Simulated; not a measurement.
# Li2NiIrC6N6: a trial structure relaxed

The task: take a trial cell of Li2NiIrC6N6 to zero force and stress.

Computed with an electronic-structure code (DFT PBE, scalar-relativistic, plane waves, PAW, unless a step's input says otherwise).

### 1 The structure to begin with

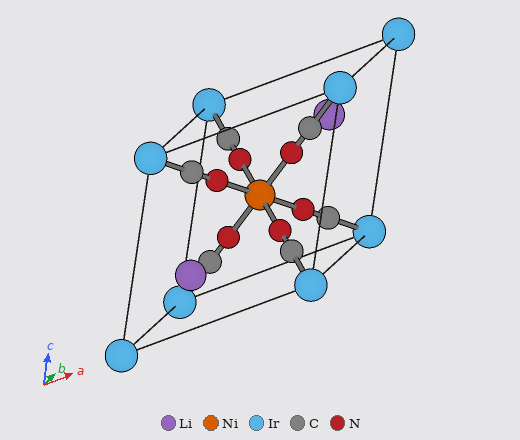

The starting structure, seen slightly off an axis (lithium purple, nickel orange, iridium blue, carbon grey, nitrogen red). Atoms on the faces are drawn again on the opposite ones.

Structure file:

```cif
data_structure
_symmetry_space_group_name_H-M 'Fm-3m'
_symmetry_Int_Tables_number 225
_cell_length_a 10.1890
_cell_length_b 10.1890
_cell_length_c 10.1890
_cell_angle_alpha 90.000
_cell_angle_beta 90.000
_cell_angle_gamma 90.000
_cell_volume 1057.78
loop_
_atom_site_label
_atom_site_type_symbol
_atom_site_symmetry_multiplicity
_atom_site_Wyckoff_symbol
_atom_site_fract_x
_atom_site_fract_y
_atom_site_fract_z
_atom_site_occupancy
Li1 Li 8 c 0.25000 0.75000 0.75000 1
Ni1 Ni 4 b 0.50000 0.00000 0.00000 1
Ir1 Ir 4 a 0.00000 0.00000 0.00000 1
C1 C 24 e 0.18814 0.00000 0.00000 1
N1 N 24 e 0.30297 0.00000 0.00000 1
```

A structure generator made this guess: cyanide-bridged rock-salt net of two metals, 2 guest cations a cell (Fm-3m, No. 225). Lengths come from tabulated atomic sizes and are only a guess.

### 2 A first look at the guess

input.yaml reads:

```yaml
crystal:
  lattice:
    - [0.0, 5.0945, 5.0945]
    - [5.0945, 0.0, 5.0945]
    - [5.0945, 5.0945, 0.0]
  atoms:
    - { symbol: Li, position: [0.25, 0.25, 0.25] }
    - { symbol: Li, position: [0.75, 0.75, 0.75] }
    - { symbol: Ni, position: [0.5, 0.5, 0.5], spin: 2.0 }
    - { symbol: Ir, position: [0.0, 0.0, 0.0], spin: 1.0 }
    - { symbol: C, position: [0.81185592, 0.18814408, 0.18814408] }
    - { symbol: C, position: [0.18814408, 0.81185592, 0.18814408] }
    - { symbol: C, position: [0.18814408, 0.18814408, 0.81185592] }
    - { symbol: C, position: [0.18814408, 0.81185592, 0.81185592] }
    - { symbol: C, position: [0.81185592, 0.18814408, 0.81185592] }
    - { symbol: C, position: [0.81185592, 0.81185592, 0.18814408] }
    - { symbol: "N", position: [0.6970262, 0.3029738, 0.3029738] }
    - { symbol: "N", position: [0.3029738, 0.6970262, 0.3029738] }
    - { symbol: "N", position: [0.3029738, 0.3029738, 0.6970262] }
    - { symbol: "N", position: [0.3029738, 0.6970262, 0.6970262] }
    - { symbol: "N", position: [0.6970262, 0.3029738, 0.6970262] }
    - { symbol: "N", position: [0.6970262, 0.6970262, 0.3029738] }
basis:
  ecutwfc: 420
kpoints:
  mp_grid: { grid: [4, 4, 4] }
hamiltonian:
  xc: pbe
scf:
  occupations: { method: gaussian, width: 0.1 }
  lower_state_search: "off"
output:
  forces: true
  stress: true
  eigenvalues: true
  populations: true
magnetization:
  spin_polarized: true
```

Started as:

```
$ dft run input.yaml --threads 1 --pin off --max-ram 2560MiB --backend cpu --events-out ev --progress --plain --runs-dir out
```

Standard output:

```text
[... 60 lines left out ...]
SCF 1 converged in 22 iterations: F = -21989.118314 eV  dr2 = 8.63e-9
SCF converged after 22 iterations
Magnetization: 1.4910 μB (48.2455 up, 46.7545 down)
Absolute magnetization: 1.7424 μB (∫|ρ↑−ρ↓|, with the PAW one-centre terms)
Spin contamination: 0.0189 ħ² per cell (⟨S²⟩ above its minimum at these occupations)
Per-site moments (μB) at R_I (Å): [(-0.0018400920248357044, 1.502558937896148), (-0.0018400920248357873, 1.502558937896148), (1.2747766156622093, 0.8280937301175), (-0.0035423386511502955, 0.7907625128369999), (-0.0006765501486035154, 0.4826250070455001), (-0.0006765501486035313, 0.4826250070455001), (-0.0006765501486035092, 0.4826250070455001), (-0.0006765501486035175, 0.48262500704549943), (-0.0006765501486035356, 0.48262500704549943), (-0.0006765501486035307, 0.48262500704549943), (0.02378002662238649, 0.4826250070455001), (0.023780026622386548, 0.4826250070455001), (0.023780026622386485, 0.4826250070455001), (0.023780026622386468, 0.48262500704549943), (0.023780026622386485, 0.48262500704549943), (0.023780026622386465, 0.48262500704549943)]
Free energy (F): -21989.118314 eV
Harris-Foulkes:  -21989.118314 eV  (|F-HF|=1.66e-9)
Internal energy: -21989.077664 eV  (E = F + TS)
E sigma→0 (E₀):  -21989.097989 eV
Entropy (-TS):   -0.040650 eV (-2.541 meV/atom)
Fermi energy:    5.614540 eV
--- Per-component energies (eV) ---
  E_band       = -1455.822145
  E_kinetic    = 2244.116187
  E_local      = -14032.000661  (includes V_loc(G=0)·N_el)
  E_nonlocal   = 1100.062343
  E_hartree    = 5701.497698
  E_xc         = -1008.376427
  E_vxc        = -1231.425161  (∫ρ·V_xc dr)
  E_paw        = -12256.545634  (= ΣΔE_a)
  E_vpaw       = -939.577278  (= ΣTr[D̂ρ^β])
  E_aug_tail   = 0.001252  (compensation charges beyond the density's cutoff)
  E_ewald      = -3737.832421
  E_smearing   = -0.040650  (= −TS)
  E_closure    = -0.000000  (closes the sum)
  Σ components = -21989.118314   (vs F -21989.118314, Δ=0.00e0)
--- Forces (eV/Å), atoms counted from 1 ---
  atom   1  Li     0.00000000     0.00000000    -0.00000000
  atom   2  Li     0.00000000    -0.00000000    -0.00000000
  atom   3  Ni     0.00000000    -0.00000000     0.00000000
  atom   4  Ir    -0.00000000     0.00000000    -0.00000000
  atom   5  C      2.37437278     0.00000000    -0.00000000
  atom   6  C     -0.00000000     2.37437278    -0.00000000
  atom   7  C     -0.00000000    -0.00000000     2.37437278
  atom   8  C     -2.37437278    -0.00000000    -0.00000000
  atom   9  C      0.00000000    -2.37437278    -0.00000000
  atom  10  C     -0.00000000    -0.00000000    -2.37437278
  atom  11  N     -0.46366147     0.00000000    -0.00000000
  atom  12  N     -0.00000000    -0.46366147    -0.00000000
  atom  13  N     -0.00000000     0.00000000    -0.46366147
  atom  14  N      0.46366147    -0.00000000    -0.00000000
  atom  15  N      0.00000000     0.46366147     0.00000000
  atom  16  N      0.00000000     0.00000000     0.46366147
  max |Σ_I F_I| component: 1.22e-15 eV/Å
--- Stress (GPa, compression-positive) ---
        8.466782      -0.000000       0.000000
       -0.000000       8.466782      -0.000000
       -0.000000      -0.000000       8.466782
  P = ⅓ Tr σ = 8.4668 GPa (84.668 kbar)
--- Band table (eV; the first three rows and the last of 16) ---
  k-point 0 ↑: bands = ["-99.7856", "-90.0634", "-60.1744", "-60.1744", "-60.1744", "-47.0587", "-47.0587", "-47.0587", "-45.2612", "-45.2612", "-14.9367", "-14.6133", "-14.6133", "-14.6133", "-14.5347", "-14.5347", "-7.4161", "-6.0214", "-6.0214", "-4.2891", "-4.0842", "-4.0842", "-4.0842", "-3.0554", "-3.0554", "-3.0554", "-2.6942", "-2.6942", "-1.2893", "-1.2893", "-1.2893", "-0.6450", "-0.6450", "-0.6450", "-0.5610", "-0.5610", "-0.5610", "0.0159", "0.0159", "0.0159", "0.1258", "0.1258", "0.1258", "2.6029", "2.6029", "2.6029", "3.6546", "3.6546", "4.9334", "6.2222", "6.9114", "6.9114", "6.9114", "7.6641", "7.6641", "7.6641", "7.7528", "7.7528", "7.7528", "8.5501", "8.5501", "8.7746", "8.7746", "8.7746", "9.3062"]
  k-point 1 ↑: bands = ["-99.7856", "-90.0634", "-60.1744", "-60.1744", "-60.1744", "-47.0587", "-47.0587", "-47.0587", "-45.2612", "-45.2612", "-14.8935", "-14.6627", "-14.6058", "-14.6058", "-14.5428", "-14.5428", "-7.3075", "-6.0336", "-6.0336", "-4.9762", "-3.9967", "-3.9967", "-3.3533", "-2.9842", "-2.9842", "-2.9838", "-2.6703", "-2.6703", "-1.6318", "-1.5757", "-1.5757", "-1.0375", "-1.0375", "-0.7854", "-0.5599", "-0.4661", "-0.4661", "-0.0923", "0.0168", "0.0168", "0.5690", "0.6125", "0.6125", "2.4936", "2.4959", "2.4959", "3.7436", "3.7436", "5.2612", "6.3153", "6.8335", "7.0375", "7.0375", "7.6039", "7.6039", "7.7820", "7.8301", "7.8301", "7.9559", "8.2472", "8.3034", "8.3034", "8.7308", "8.7308", "8.9925"]
  k-point 2 ↑: bands = ["-99.7856", "-90.0634", "-60.1744", "-60.1744", "-60.1744", "-47.0587", "-47.0587", "-47.0587", "-45.2612", "-45.2612", "-14.8044", "-14.7580", "-14.5955", "-14.5955", "-14.5537", "-14.5537", "-7.1777", "-6.0453", "-6.0453", "-5.3396", "-3.8995", "-3.8995", "-3.0928", "-2.9519", "-2.9519", "-2.5360", "-2.5247", "-2.5247", "-2.2052", "-1.9417", "-1.9417", "-1.2825", "-1.2825", "-0.8998", "-0.3702", "-0.3043", "-0.2920", "-0.2920", "-0.0700", "-0.0700", "0.9165", "0.9817", "0.9817", "2.3504", "2.3520", "2.3520", "3.8400", "3.8400", "5.9775", "6.0141", "6.9013", "7.1161", "7.1161", "7.5908", "7.7726", "7.7726", "7.8206", "7.8206", "8.0823", "8.1467", "8.1467", "8.2369", "8.5125", "8.5703", "8.5703"]
  k-point 7 ↓: bands = ["-98.1400", "-90.0661", "-58.5736", "-58.5736", "-58.5736", "-47.0620", "-47.0620", "-47.0620", "-45.2623", "-45.2623", "-14.7504", "-14.6873", "-14.5795", "-14.5795", "-14.5297", "-14.5064", "-7.1498", "-6.2329", "-6.0321", "-4.7028", "-3.8558", "-3.8558", "-3.2583", "-2.9297", "-2.9297", "-2.7420", "-2.5617", "-2.1423", "-2.0064", "-2.0064", "-1.7133", "-1.0880", "-1.0730", "-1.0730", "-0.5769", "-0.3551", "-0.3551", "-0.1787", "0.2028", "0.2028", "0.9436", "0.9436", "1.3549", "3.1512", "3.1512", "3.1972", "5.6477", "5.6674", "6.3000", "6.3000", "6.9462", "7.0843", "7.1446", "7.1446", "7.4772", "7.5641", "7.6496", "7.6496", "7.9291", "7.9291", "8.2199", "8.3951", "8.9077", "8.9077", "8.9318"]
--- Löwdin populations: 16 sites ---
  site symbol       q [e]    m [muB]
     0     Li      2.3195    -0.0025
     1     Li      2.3195    -0.0025
     2     Ni     16.9820     1.2119
     3     Ir     15.9584    -0.0018
     4      C      4.1537    -0.0172
     5      C      4.1537    -0.0172
     6      C      4.1537    -0.0172
     7      C      4.1537    -0.0172
     8      C      4.1537    -0.0172
     9      C      4.1537    -0.0172
    10      N      5.3036     0.0631
    11      N      5.3036     0.0631
    12      N      5.3036     0.0631
    13      N      5.3036     0.0631
    14      N      5.3036     0.0631
    15      N      5.3036     0.0631
  spilling = 0.007127 (of n_electrons = 95.000000)
```

Run time: 20 s. Hardware: 1 thread of Intel Xeon Platinum 8559C (Emerald Rapids), shared host; peak memory 0.75 GiB.

Site by site:

```csv
atom,moment in the atom's sphere (μB),Löwdin electrons
Li1,0.00,2.32
Li2,0.00,2.32
Ni3,1.27,16.98
Ir4,0.00,15.96
C5,0.00,4.15
C6,0.00,4.15
C7,0.00,4.15
C8,0.00,4.15
C9,0.00,4.15
C10,0.00,4.15
N11,0.02,5.30
N12,0.02,5.30
N13,0.02,5.30
N14,0.02,5.30
N15,0.02,5.30
N16,0.02,5.30
```

The Löwdin counts miss 0.68 of the 95 electrons, which the atomic orbitals do not span, so they are no charges.

The probe gives pressure 8.5 GPa, largest force 2.37 eV/Å, gap on this mesh none (metal). A cheap, loose relaxation comes first.

(Continued in part 2 of 3.)
